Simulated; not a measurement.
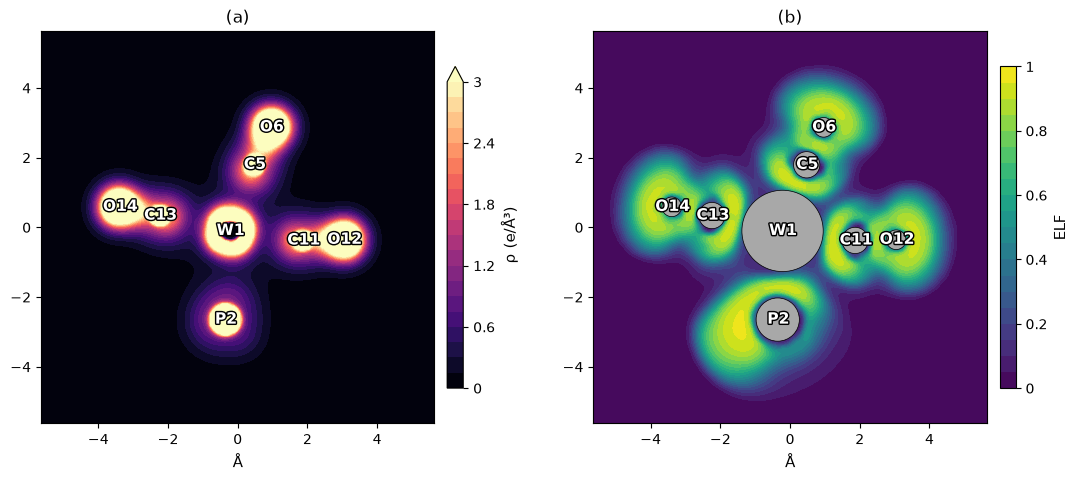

Figure 1: C₅H₂O₅PW (charge −1, triplet). (a) electron density; (b) electron localisation function on the plane of atoms C11, W1 and C13. Grey discs cover the atomic cores in the ELF map.

Geometry: PBE-D4/def2-SVP; core potentials replace the inner electrons of W; the highest occupied orbital lies above zero, a sign that basis and functional describe the outermost electron poorly.

These are results of an electronic-structure code, UKS PBE0-D4/def2-SVP, not measurements.

```xyz
14

W     0.0024   -0.2405   -0.2479
P    -0.0163    0.1077    2.2760
H     1.0449    0.8864    2.8741
H    -1.0913    0.8792    2.8589
C     0.0151    0.0788   -2.2422
O     0.0222    0.3523   -3.3900
C     2.0574   -0.2767   -0.1397
O     3.2327   -0.2884   -0.0824
C    -2.0539   -0.2724   -0.1682
O    -3.2299   -0.2813   -0.1274
C     0.0067    1.8546   -0.3752
O     0.0103    3.0068   -0.6180
C     0.0003   -2.3140   -0.2958
O    -0.0007   -3.4926   -0.3221
```

Q: What do the fields say about this system?

A: Atoms in the plane: W, P, C and O.
C–O (1.18 Å): ρ at the midpoint is about 3.6 e/Å³; the ELF peaks at about 0.85 between the atoms (a multiple bond).
C–W (2.02 Å): ρ is about 0.86 e/Å³ halfway; the ELF peaks at about 0.90 in the valence shell of C, 0.6 Å from its nucleus, and is about 0.25 at the midpoint.
P–W (2.55 Å): ρ at the midpoint is about 0.44 e/Å³; the ELF peaks at about 0.90 in the valence shell of P, 0.9 Å from its nucleus, and is about 0.40 at the midpoint.
C–W (2.07 Å): ρ at the midpoint is about 0.75 e/Å³; the ELF peaks at about 0.90 in the valence shell of C, 0.5 Å from its nucleus, and is about 0.20 at the midpoint.
The ELF also peaks beside O12, O14 and O6, away from the bonds: non-bonding electrons, paired or unpaired.

Time and hardware: the PBE0-D4/def2-SVP single point behind this (14 atoms in its input) took 14 s of wall time on 4 threads of Arm Neoverse V1. Launch command: `dft run in.yaml --threads 4 --pin off --events-out ev --progress --plain --max-ram 6963MiB`. The host was shared with other jobs. The program was a development build.
